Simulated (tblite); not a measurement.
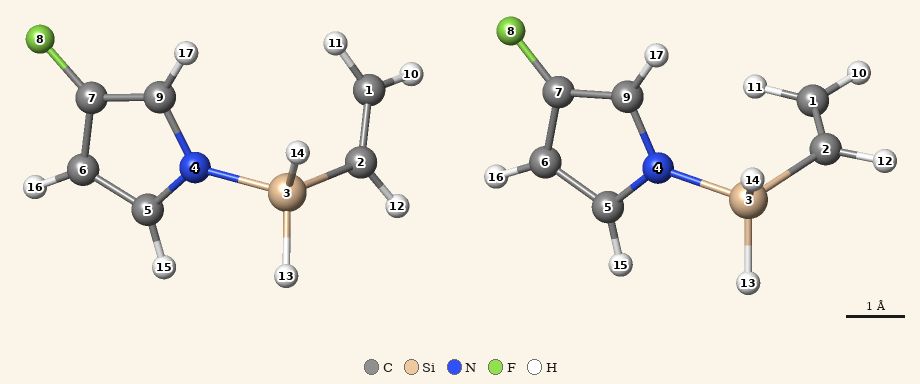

Two geometries of C$_{6}$H$_{8}$FNSi, drawn at one scale. One is the start of a relaxation, the other its converged end. A ball-and-stick model, seen face on.

Theory: tblite, GFN2-xTB geometry optimisation, gas phase. 

### Which one is relaxed?

The right one is the relaxed one. Over 84 geometry steps the energy falls by 1.71 kcal/mol. The atom that moves furthest after the best rigid fit is H11 (1.41 Å). By element the largest moves are H 1.41 Å, C 0.43 Å, F 0.25 Å, Si 0.13 Å, N 0.06 Å. Some distances before and after: Si3–N4 1.743 → 1.757 Å, C1–H10 1.090 → 1.079 Å, N4–C9 1.378 → 1.369 Å, C7–F8 1.355 → 1.346 Å. Among the angles between lasting bonds that change: C2–Si3–H13 110.3° → 112.5°. Among other motions, torsion angles change about C2–Si3 by about 60°.

Cost: the GFN2-xTB geometry optimisation behind this (17 atoms in its input) needed 0.52 s on one thread of Arm Neoverse V2, with a peak memory of 0.18 GiB. The host was shared with other jobs.
